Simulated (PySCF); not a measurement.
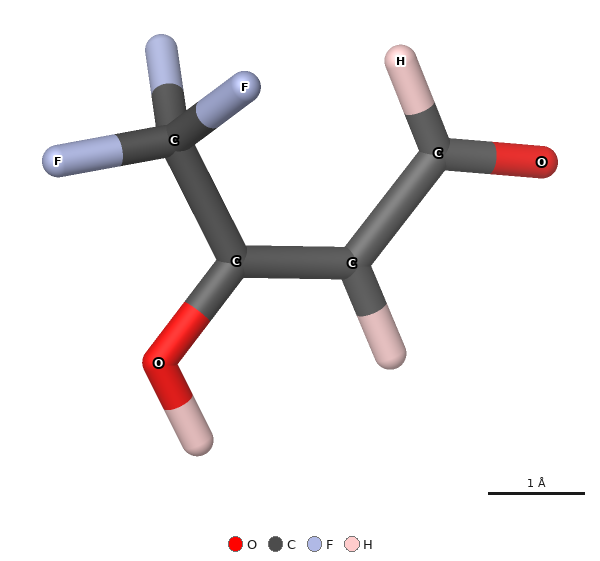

The structure as given in the input (stick view, seen at a tilt). Bond lengths as drawn: C–C 1.34 to 1.52 Å, C–F 1.33 to 1.34 Å, C–H 1.08 to 1.10 Å, C–O 1.20 to 1.34 Å and H–O 0.97 Å.

NMR shielding calculation, with input and output: C4H3F3O2

C4H3F3O2, computed with GIAO BHandHLYP/pcSseg-1 NMR shielding, non-relativistic, gas phase (PySCF 2.14.0).

The geometry comes from this level: GFN2-xTB. Figures and captions count atoms from 1; the log counts them from 0 in places.

Input
```
{"job": {"kind": "nmr", "xc": "BHandHLYP", "basis": "pcSseg-1", "pop": false}, "charge": 0, "multiplicity": 1}
O      2.762829     0.371271     1.123600
C      1.676915    -0.033498     0.800667
C      0.742197     0.758838     0.002569
C     -0.479045     0.379094    -0.398314
O     -1.325467     1.112950    -1.127942
C     -1.073703    -0.982355    -0.061879
F     -0.321604    -1.984759    -0.540645
F     -2.294126    -1.136058    -0.563548
F     -1.165685    -1.171177     1.263077
H      1.327709    -1.036153     1.095054
H      1.101650     1.742307    -0.275160
H     -0.950471     1.978854    -1.343506
```

The first line tells a small driver script what to run in PySCF; the rest is the geometry in Å.

Launch command:
```bash
OMP_NUM_THREADS=1 python <driver script> task.json out
```

What the program printed
```
coarse grid: 11640 points
cycle   1  E = -603.4510805499  dE =  1.939e+00  |g| = 1.299e+00  |ddm| = 3.254e+00
cycle   2  E = -603.1523112156  dE =  2.988e-01  |g| = 1.868e+00  |ddm| = 2.733e+00
cycle   3  E = -603.7675938646  dE = -6.153e-01  |g| = 2.105e-01  |ddm| = 2.034e+00
cycle   4  E = -603.7745680585  dE = -6.974e-03  |g| = 1.069e-01  |ddm| = 2.259e-01
cycle   5  E = -603.7765374461  dE = -1.969e-03  |g| = 1.623e-02  |ddm| = 1.047e-01
cycle   6  E = -603.7766003020  dE = -6.286e-05  |g| = 5.782e-03  |ddm| = 2.105e-02
cycle   7  E = -603.7766090878  dE = -8.786e-06  |g| = 2.129e-03  |ddm| = 8.866e-03
final grid: 118176 points
cycle   8  E = -603.8418622964  dE = -1.918e-05  |g| = 4.337e-03  |ddm| = 1.659e-02
cycle   9  E = -603.8418602616  dE =  2.035e-06  |g| = 5.692e-03  |ddm| = 6.816e-03
cycle  10  E = -603.8418659559  dE = -5.694e-06  |g| = 5.768e-04  |ddm| = 4.899e-03
cycle  11  E = -603.8418660140  dE = -5.808e-08  |g| = 2.771e-04  |ddm| = 5.040e-04
cycle  12  E = -603.8418660283  dE = -1.436e-08  |g| = 7.112e-05  |ddm| = 3.835e-04
cycle  13  E = -603.8418660296  dE = -1.247e-09  |g| = 2.393e-05  |ddm| = 9.139e-05
cycle  14  E = -603.8418660298  dE = -1.889e-10  |g| = 1.159e-05  |ddm| = 5.746e-05
```

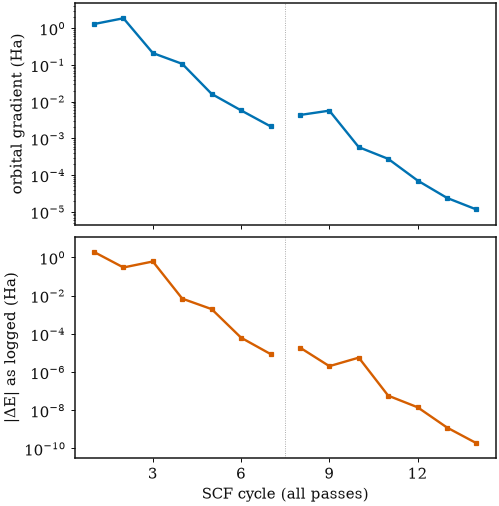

Convergence of the self-consistent field: orbital gradient and size of the energy change against the SCF cycle. The dotted line marks the change from a coarse to the final integration grid. The first 7 cycles use a coarse grid, the final grid takes over at cycle 8, and the field converges after 14 cycles in all.

```
converged SCF energy = -603.8418660298

GIAO shielding tensors (ppm)
atom      isotropic    diamagn.    paramagn.     s11        s22        s33       span
  0 O     -367.129     397.080    -764.209  -1036.147   -448.531    383.292   1419.439
  1 C       -5.491     247.850    -253.340   -103.454    -17.847    104.829    208.284
  2 C       69.131     257.545    -188.414     -7.313     84.783    129.923    137.236
  3 C       16.576     255.638    -239.062    -97.962     38.809    108.880    206.842
  4 O      207.774     387.724    -179.950    164.656    211.701    246.965     82.309
  5 C       62.223     237.553    -175.330     53.618     62.954     70.097     16.479
  6 F      249.005     474.458    -225.453    166.538    235.409    345.069    178.531
  7 F      277.463     468.603    -191.139    199.433    280.180    352.778    153.345
  8 F      249.152     474.467    -225.315    166.652    235.661    345.143    178.491
  9 H       21.993      29.125      -7.132     19.296     20.806     25.876      6.580
 10 H       26.307      32.119      -5.813     24.281     24.472     30.166      5.885
 11 H       26.944      31.024      -4.080     19.828     24.634     36.369     16.542
```

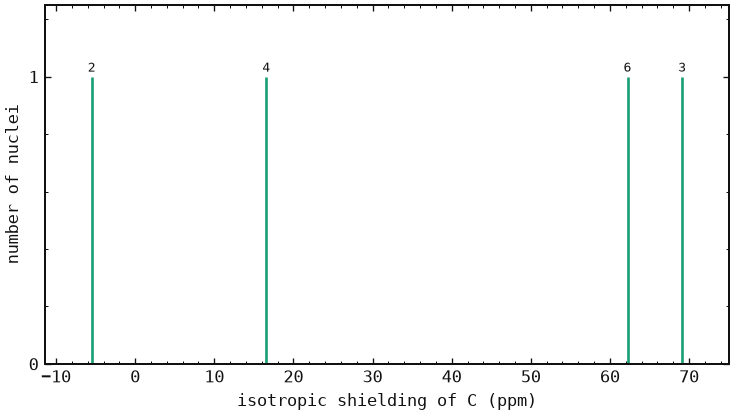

Isotropic shieldings of the carbon nuclei in this fixed geometry, labelled by atom number; shielding grows to the right, so chemical shift grows to the left. The least shielded is C2 (−5.5 ppm), the most shielded C3 (69.1 ppm).

Summary

- outcome: converged
- total energy: −603.841866 hartree
- HOMO: −9.24 eV
- LUMO: −1.04 eV
- dipole moment: 3.25 D
- isotropic shielding, O: −367.1 to 207.8 ppm
- isotropic shielding, C: −5.5 to 69.1 ppm
- isotropic shielding, F: 249.0 to 277.5 ppm
- isotropic shielding, H: 22.0 to 26.9 ppm
- hardware: 1 CPU thread, shared host
- wall time: 17 s
- peak memory: 0.75 GiB

Hardware used: one thread of AMD EPYC 7B13. The machine was shared with other jobs.
